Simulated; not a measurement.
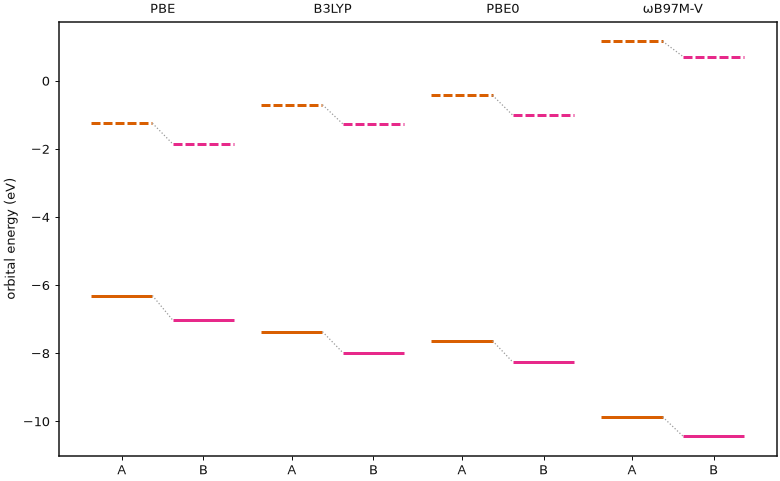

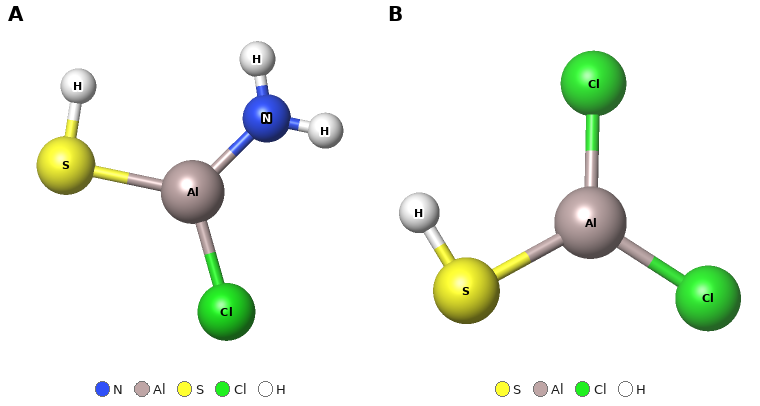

One change: A, AlNH₃SCl (SMILES [NH2][Al]([SH])[Cl]), becomes B, AlHSCl₂ (SMILES [SH][Al]([Cl])[Cl]). NH₂ on Al is replaced by Cl. HOMO (solid) and LUMO (dashed) computed in def2-TZVPP at PBE0-D4/def2-TZVP geometries, both minima by their frequencies, gas phase. Empty levels above zero depend strongly on the basis.

> What does the change do to HOMO and LUMO?

PBE: the HOMO falls by 0.73 eV, the LUMO falls by 0.61 eV, and the separation goes from 5.06 to 5.18 eV. B3LYP: the HOMO falls by 0.62 eV, the LUMO falls by 0.57 eV, and the separation goes from 6.66 to 6.72 eV. PBE0: the HOMO falls by 0.63 eV, the LUMO falls by 0.59 eV, and the separation goes from 7.21 to 7.25 eV. ωB97M-V: the HOMO falls by 0.57 eV, the LUMO falls by 0.45 eV, and the separation goes from 11.03 to 11.15 eV.

> Do the functionals agree on the effect?

They agree on the direction for both levels; the HOMO shift lies between −0.73 and −0.57 eV and the LUMO shift between −0.61 and −0.45 eV, while the separations themselves differ by up to 6.0 eV between functionals.
